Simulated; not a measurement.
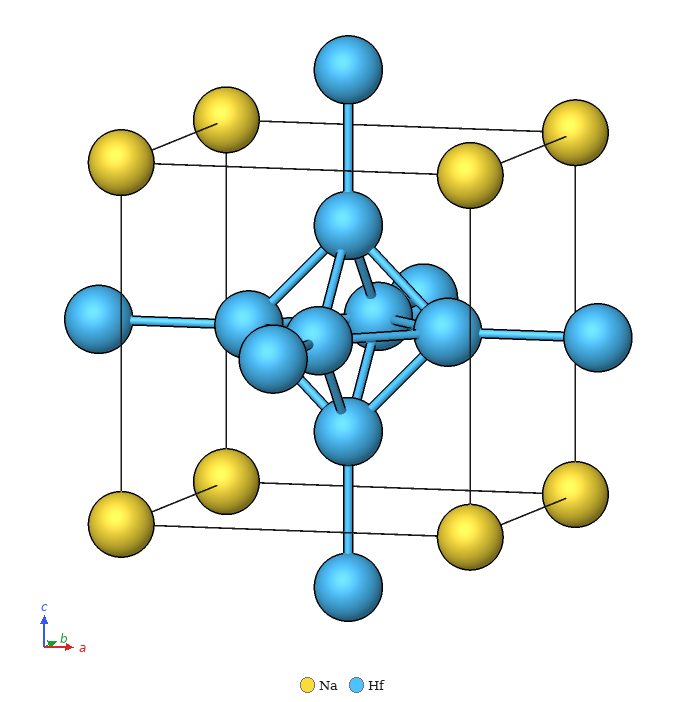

The structure above is drawn in ball-and-stick style and viewed slightly off an axis. The lines enclose the conventional unit cell; boundary atoms appear with their images. Atoms just outside the outline that bond to atoms inside are added. Cell: a = 7.08 Å, b = 7.08 Å, c = 7.08 Å, α = 90.00°, β = 90.00°, γ = 90.00°.

Provenance: a structure type filled with these elements by a generator (whether the compound takes this form wasn't checked). Earlier steps of the study, as a rule a relaxation of our own, may have changed the cell and positions, so they can lie some per cent off the listed ones. A calculation with the program used it as input.

> In words:

Chemical formula NaHf6. It is primitive cubic, space group Pm-3m (No. 221). One cell contains 1 Na, 6 Hf, 7 atoms in all. About every Hf there are five Hf at about 2.9 to 3.0 Å. The bonds build a three-dimensional framework; Na atoms get no bond from the drawing's distance rule.

Theory: DFT PBE, scalar-relativistic, plane waves, PAW. Numerical settings: an energy cutoff of 420 eV, k-grid 6×6×6, Gaussian smearing of 0.1 eV, no spin polarisation.

> Predict the gap.

A metal: bands cross the Fermi level.

> How charged are the atoms, by the Bader scheme?

Na +0.74 e; Hf -0.12 e.

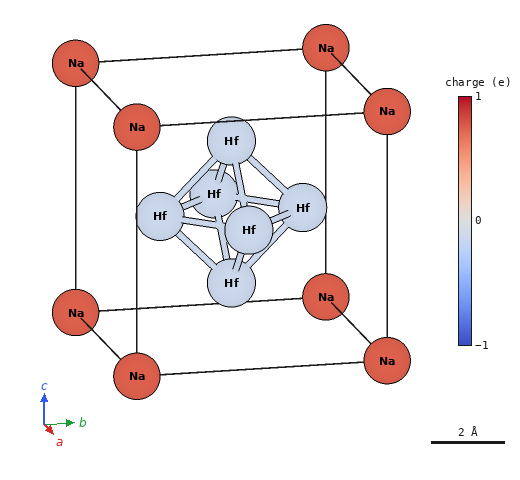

The atoms coloured by those charges. The run's cell of 7 atoms is drawn.

> Does this geometry sit at a stationary point of the energy?

Yes. All forces vanish to within 0.01 eV/Å. The pressure is 0.0 GPa, close to zero.

Run time: the PBE single point behind this (7 atoms in its input) needed 6 min of wall time on one thread of Arm Neoverse N1, with a peak memory of 1.7 GiB. Command: `dft run input.yaml --threads 1 --pin off --max-ram 2560MiB --backend cpu --events-out ev --progress --plain --runs-dir out`. The host was shared with other jobs. The program was a development build.
